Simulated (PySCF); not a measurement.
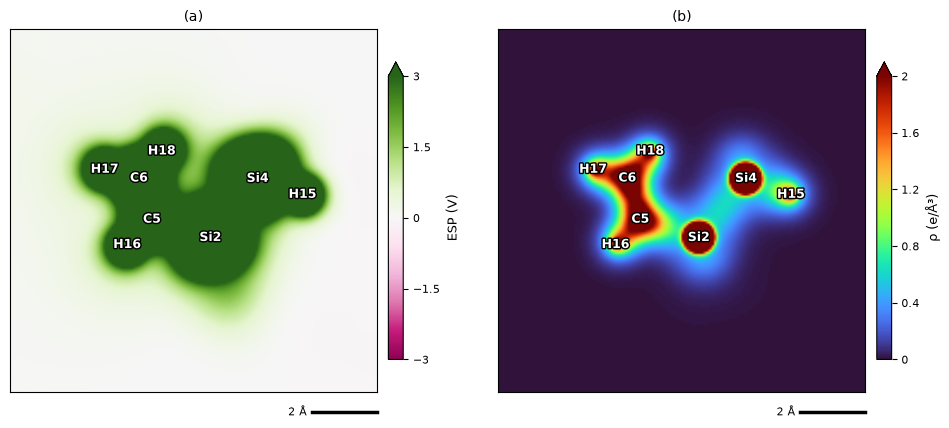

Figure 1: C2H12Si4 (SMILES C=C[Si]([SiH3])([SiH3])[SiH3]). (a) molecular electrostatic potential; (b) electron density on the plane of atoms C6, C5 and H16.

Geometry: PBE0-D3(BJ)/def2-SVP.

These are results of PySCF 2.14.0, PBE0/pcSseg-1, SCF density, gas phase, non-relativistic, not measurements.

```xyz
18

Si   -1.2810   -0.4835    2.0437
Si   -0.1003    0.1063    0.1033
Si   -0.9050    2.1930   -0.6084
Si   -0.5450   -1.4793   -1.5655
C     1.7391    0.2158    0.4686
C     2.6855   -0.4996   -0.1501
H    -2.7510   -0.4728    1.7642
H    -0.9980    0.4951    3.1405
H    -0.8899   -1.8504    2.5094
H    -2.3841    2.1207   -0.8233
H    -0.6246    3.2387    0.4253
H    -0.2518    2.6011   -1.8910
H     0.1359   -1.1130   -2.8469
H    -0.0771   -2.8388   -1.1501
H    -2.0203   -1.5323   -1.8050
H     2.0531    0.9241    1.2476
H     3.7469   -0.3944    0.1010
H     2.4494   -1.2253   -0.9372
```

Interpret the plot.

Answer.
- The plane passes through Si, C and H nuclei.
- C–C (1.34 Å): ρ is about 2.2 e/Å³ halfway.
- C–Si (1.88 Å): ρ at the midpoint is about 0.92 e/Å³.
- Si–Si (2.34 Å): ρ at the midpoint is about 0.63 e/Å³.
- C–H (1.10 Å): ρ is about 2 e/Å³ halfway.
- Si–H (1.50 Å): ρ at the midpoint is about 0.76 e/Å³.
- The potential has no marked negative region in this plane.

Run time: the PBE0/pcSseg-1 NMR shielding run behind this (18 atoms in its input) took 29 s of wall time on one thread of Intel Xeon 6975P-C, with a peak memory of 0.96 GiB. The host was shared with other jobs, which can slow a run.
